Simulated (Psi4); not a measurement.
**SiH3OF: single-point calculation**

SiH3OF, computed with BP86/def2-SVP, RKS (Psi4 1.11).

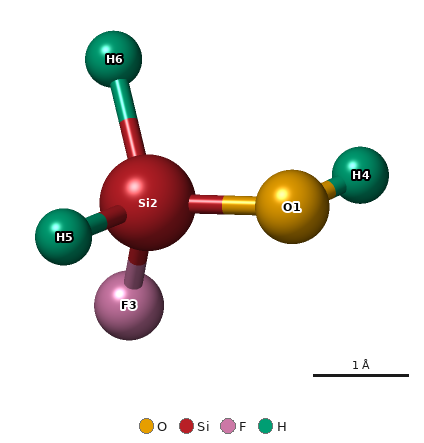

*The structure as given in the input (ball-and-stick view, seen at a tilt; atoms are numbered from 1 in the order of the input).*

### The input (job.dat)
```
memory 1.6 GB

molecule mol {
  0 1
  O     -1.63464711    -0.79066519    -1.88621690
  Si     0.69311753    -0.41290894     0.09421608
  F      0.31989662    -2.13917375     2.53933271
  H     -3.26113439    -0.11149762    -1.47331174
  H      2.99348114    -1.26177391    -1.22802529
  H      0.86001436     2.61840452     1.16709485
  units bohr
  symmetry c1
}

set {
  basis def2-SVP
  reference rks
}

E, wfn = energy('bp86', return_wfn=True)
```

Launch command:
```bash
psi4 -n 1 job.dat job.out
```

### Log
```
Psi4 1.11 release

   => Loading Basis Set <=

    Name: DEF2-SVP
    Role: ORBITAL
    Keyword: BASIS

         ---------------------------------------------------------
                                   SCF
                              RKS Reference
                        1 Threads,   1525 MiB Core
         ---------------------------------------------------------

  ==> Geometry <==

    Molecular point group: c1
    Full point group: C1

    Geometry (in Bohr), charge = 0, multiplicity = 1:

       Center              X                  Y                   Z               Mass
    ------------   -----------------  -----------------  -----------------  -----------------
         O           -1.633431518127     0.172828836301    -2.176593274657    15.994914619570
         SI           0.694333121873     0.550585086301    -0.196160294657    27.976926534650
         F            0.321112211873    -1.175679723699     2.248956335343    18.998403162730
         H           -3.259918798127     0.851996406301    -1.763688114657     1.007825032230
         H            2.994696731873    -0.298279883699    -1.518401664657     1.007825032230
         H            0.861229951873     3.581898546301     0.876718475343     1.007825032230

  Running in c1 symmetry.

  Rotational constants: A =      0.77580  B =      0.24671  C =      0.20622 [cm^-1]
  Rotational constants: A =  23257.83475  B =   7396.12942  C =   6182.24604 [MHz]
  Nuclear repulsion =  118.613073500369850

  Charge       = 0
  Multiplicity = 1
  Electrons    = 34
  Nalpha       = 17
  Nbeta        = 17

  ==> Algorithm <==

  SCF Algorithm Type is DF.
  DIIS enabled.
  MOM disabled.
  Fractional occupation disabled.
  Guess Type is SAD.
  Energy threshold   = 1.00e-06
  Density threshold  = 1.00e-06
  Integral threshold = 1.00e-12

  ==> Primary Basis <==

  Basis Set: DEF2-SVP
    Blend: DEF2-SVP
    Number of shells: 29
    Number of basis functions: 61
    Number of Cartesian functions: 64
    Spherical Harmonics?: true
    Max angular momentum: 2

  ==> DFT Potential <==

   => LibXC <=

    Version 7.1.2

   => Composite Functional: BP86 <=

    BP86 GGA Exchange-Correlation Functional

    Deriv               =              1
    GGA                 =           TRUE
    Meta                =          FALSE

    Exchange Hybrid     =          FALSE
    MP2 Hybrid          =          FALSE

   => Exchange Functionals <=

    1.0000     XC_GGA_X_B88

   => Correlation Functionals <=

    1.0000     XC_GGA_C_P86

   => LibXC Density Thresholds  <==

    XC_GGA_C_P86:  1.00E-15
    XC_GGA_X_B88:  1.00E-15

   => Molecular Quadrature <=

    Radial Scheme          =       TREUTLER
    Pruning Scheme         =           NONE
    Nuclear Scheme         =       TREUTLER

    Blocking Scheme        =         OCTREE
    BS radius alpha        =              1
    Pruning alpha          =              1
    Radial Points          =             75
    Spherical Points       =            302
    Total Points           =         130749
    Total Blocks           =           1033
    Max Points             =            256
    Max Functions          =             60
    Weights Tolerance      =       1.00E-15

   => Loading Basis Set <=

    Name: (DEF2-SVP AUX)
    Role: JKFIT
    Keyword: DF_BASIS_SCF

  ==> Integral Setup <==

  DFHelper Memory: AOs need 0.011 GiB; user supplied 0.926 GiB.
  SCF_SUBTYPE=INCORE selected. In-core MEM_DF algorithm will be used.
  Using in-core AOs.

  ==> MemDFJK: Density-Fitted J/K Matrices <==

    J tasked:                   Yes
    K tasked:                    No
    wK tasked:                   No
    Memory [MiB]:               947
    Algorithm:                 Core
    Schwarz Cutoff:           1E-12
    Mask sparsity (%):       0.1612
    Fitting Condition:        1E-10

   => Auxiliary Basis Set <=

  Basis Set: (DEF2-SVP AUX)
    Blend: DEF2-UNIVERSAL-JKFIT
    Number of shells: 106
    Number of basis functions: 336
    Number of Cartesian functions: 401
    Spherical Harmonics?: true
    Max angular momentum: 4

  Cached 100.0% of DFT collocation blocks in 0.192 [GiB].

  Minimum eigenvalue in the overlap matrix is 2.5542737487E-02.
  Reciprocal condition number of the overlap matrix is 6.2959410764E-03.
    Using symmetric orthogonalization.

  ==> Pre-Iterations <==

  SCF Guess: Superposition of Atomic Densities via on-the-fly atomic UHF (no occupation information).

   -------------------------
    Irrep   Nso     Nmo
   -------------------------
     A         61      61
   -------------------------
    Total      61      61
   -------------------------

  ==> Iterations <==

                           Total Energy        Delta E     RMS |[F,P]|

   @DF-RKS iter SAD:  -465.83126659446913   -4.65831e+02   0.00000e+00
   @DF-RKS iter   1:  -466.02171933682030   -1.90453e-01   1.25250e-02 ADIIS/DIIS
   @DF-RKS iter   2:  -465.19015269440177    8.31567e-01   2.59903e-02 ADIIS/DIIS
   @DF-RKS iter   3:  -466.22727599927885   -1.03712e+00   2.59721e-03 ADIIS/DIIS
   @DF-RKS iter   4:  -466.23337020869786   -6.09421e-03   1.91161e-03 ADIIS/DIIS
   @DF-RKS iter   5:  -466.23772424581409   -4.35404e-03   3.88755e-04 ADIIS/DIIS
   @DF-RKS iter   6:  -466.23796121140532   -2.36966e-04   6.65243e-05 DIIS
   @DF-RKS iter   7:  -466.23797055685174   -9.34545e-06   1.30457e-05 DIIS
   @DF-RKS iter   8:  -466.23797093440288   -3.77551e-07   2.54642e-06 DIIS
   @DF-RKS iter   9:  -466.23797095015050   -1.57476e-08   3.67550e-07 DIIS
  Energy and wave function converged.

  ==> Post-Iterations <==

   Electrons on quadrature grid:
      Ntotal   =   34.0000328079 ; deviation = 3.281e-05

    Orbital Energies [Eh]
    ---------------------

    Doubly Occupied:

       1A    -65.517975     2A    -24.277891     3A    -18.798768
       4A     -5.122303     5A     -3.539183     6A     -3.537033
       7A     -3.535042     8A     -1.065971     9A     -0.926247
      10A     -0.532050    11A     -0.452382    12A     -0.395222
      13A     -0.388678    14A     -0.360462    15A     -0.330290
      16A     -0.303941    17A     -0.275134

    Virtual:

      18A      0.006000    19A      0.019741    20A      0.024459
      21A      0.073325    22A      0.103413    23A      0.187517
      24A      0.300970    25A      0.373412    26A      0.393104
      27A      0.409103    28A      0.448630    29A      0.455001
      30A      0.480945    31A      0.595197    32A      0.693776
      33A      0.778138    34A      0.797300    35A      0.918885
      36A      0.957533    37A      1.063187    38A      1.102287
      39A      1.174624    40A      1.187233    41A      1.203420
      42A      1.381953    43A      1.424505    44A      1.484427
      45A      1.501717    46A      1.553379    47A      1.642743
      48A      1.680724    49A      1.837219    50A      2.056160
      51A      2.138567    52A      2.586285    53A      2.751791
      54A      2.842666    55A      2.956530    56A      2.978586
      57A      3.050107    58A      3.066849    59A      3.088176
      60A      3.444239    61A      3.561185

    Final Occupation by Irrep:
              A
    DOCC [    17 ]
    NA   [    17 ]
    NB   [    17 ]

  @DF-RKS Final Energy:  -466.23797095015050

   => Energetics <=

    Nuclear Repulsion Energy =            118.6130735003698504
    One-Electron Energy =                -881.6514280374648251
    Two-Electron Energy =                 337.9467591615471065
    DFT Exchange-Correlation Energy =     -41.1463755746026649
    Empirical Dispersion Energy =           0.0000000000000000
    VV10 Nonlocal Energy =                  0.0000000000000000
    Total Energy =                       -466.2379709501504976

Computation Completed

Properties will be evaluated at   0.000000,   0.000000,   0.000000 [a0]

Properties computed using the SCF density matrix

 Multipole Moments:

 ------------------------------------------------------------------------------------
     Multipole            Electronic (a.u.)      Nuclear  (a.u.)        Total (a.u.)
 ------------------------------------------------------------------------------------

 L = 1.  Multiply by 2.5417464519 to convert [e a0] to [Debye]
 Dipole X            :         -0.5451355            0.1392294           -0.4059061
 Dipole Y            :         -2.3060941            2.6453195            0.3392254
 Dipole Z            :          2.1527180           -2.3237546           -0.1710366
 Magnitude           :                                                    0.5559561

 ------------------------------------------------------------------------------------

	total time  =          8 seconds =       0.13 minutes

    Psi4 run time: 0:00:07.77
```

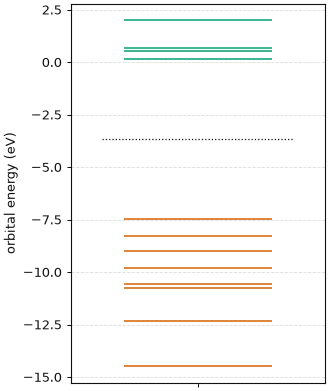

*Orbital energies near the frontier; the dotted line parts filled from empty levels, and levels within 0.02 eV of each other stand side by side.*

Highest filled −7.49 eV, lowest empty 0.16 eV, 7.65 eV apart.

### Results in brief

| quantity | value |
| --- | --- |
| outcome | converged |
| total energy | −466.237971 hartree |
| basis functions | 61 |
| HOMO | −7.49 eV |
| LUMO | 0.16 eV |
| dipole moment | 1.41 D |
| hardware | 1 thread of Intel Xeon @ 2.50GHz (Skylake/Cascade Lake), 189 GiB of memory available, shared host |
| wall time | 11 s |
| peak memory | 0.41 GiB |
